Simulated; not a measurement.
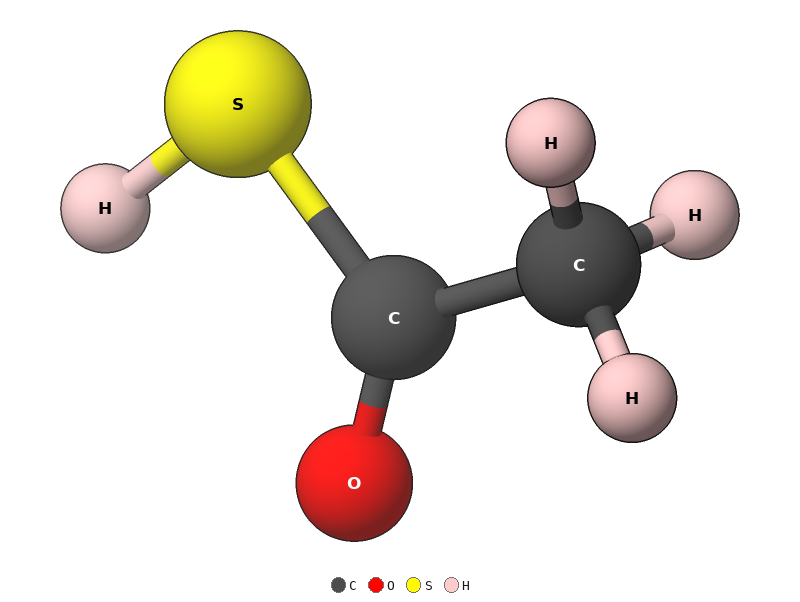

Rendered structure (ball-and-stick style).

The geometry was computed by an optimisation with PBE0-D4/def2-TZVP. No frequency run is at hand to confirm it as a minimum.

Description:

Formula C₂H₄OS. SMILES: `CC(=O)S`. It has no ring. This geometry has C1 symmetry. Coordination: 1 C tetrahedral; 1 C trigonal planar; 1 S bent.

More results for the same structure follow; atom numbers are the same in all pictures, views and colours differ.

Electronic properties

No frequency run is at hand to confirm it as a minimum. Properties computed with RKS PBE-D4/def2-TZVPP.

What is the dispersion correction?

−14.1 kJ/mol.

Dipole moment

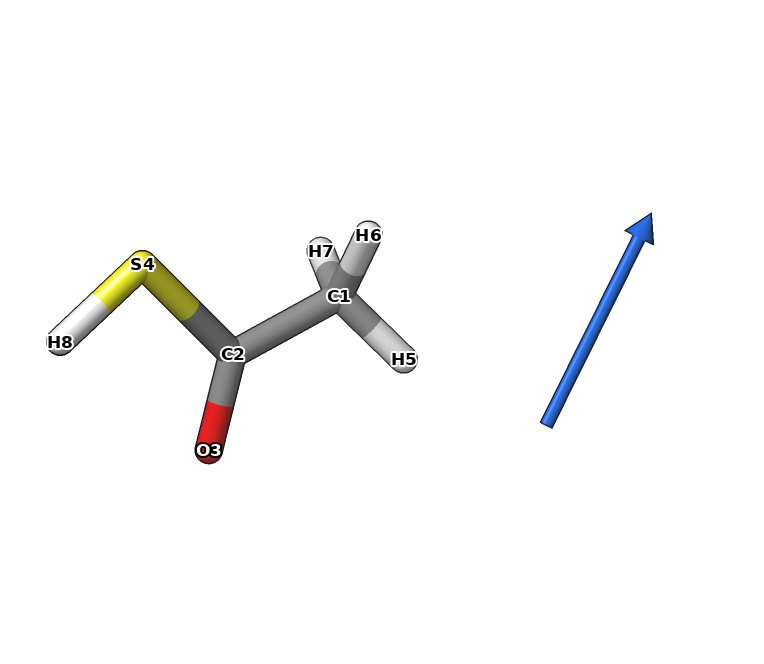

The arrow beside the molecule shows the direction of the dipole moment, from the negative to the positive end (its length means nothing). No frequency run is at hand to confirm it as a minimum. Method: RKS PBE0-D4/def2-TZVP.

Estimate the dipole moment.

1.78 D; it points from the side of O3 to the side of H6 (the outermost atoms at the two ends).

Charges

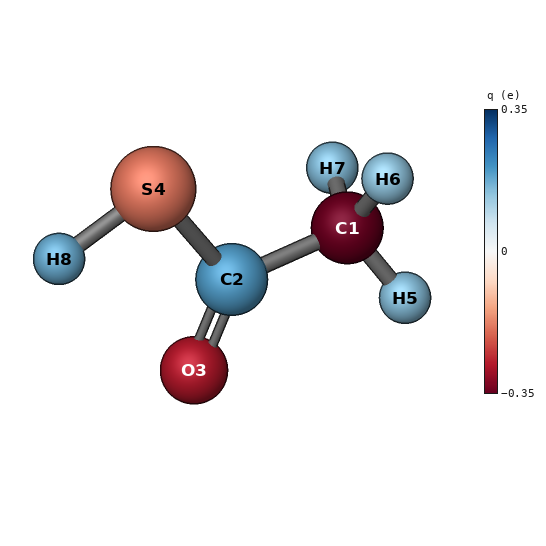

Atoms are coloured by their Mulliken charges. No frequency run is at hand to confirm it as a minimum. Properties computed with RKS PBE0-D4/def2-TZVP.

Which atom carries the highest charge (most positive or least negative)?

C2 (0.20 e).

And the lowest?

C1 (−0.35 e).

Give the Mulliken charges atom by atom.

```json
{"atom": "C1", "value (e)": "−0.35"}
{"atom": "C2", "value (e)": "0.20"}
{"atom": "O3", "value (e)": "−0.28"}
{"atom": "S4", "value (e)": "−0.19"}
{"atom": "H5", "value (e)": "0.15"}
{"atom": "H6", "value (e)": "0.14"}
{"atom": "H7", "value (e)": "0.15"}
{"atom": "H8", "value (e)": "0.17"}
```

Mulliken values depend strongly on the basis set and can even reverse the polarity of a bond.

Wall times with 8 atoms in the input: PBE-D4/def2-TZVPP, 2 s; PBE0-D4/def2-TZVP relaxation, 76 s. They ran on 2 threads of Arm Neoverse V2. Launch command: `dft run in.yaml --threads 2 --pin off --events-out ev --progress --plain --max-ram 4352MiB`. This isn't a like-for-like benchmark. The hosts were shared, so the times are rough. The program was a development build.
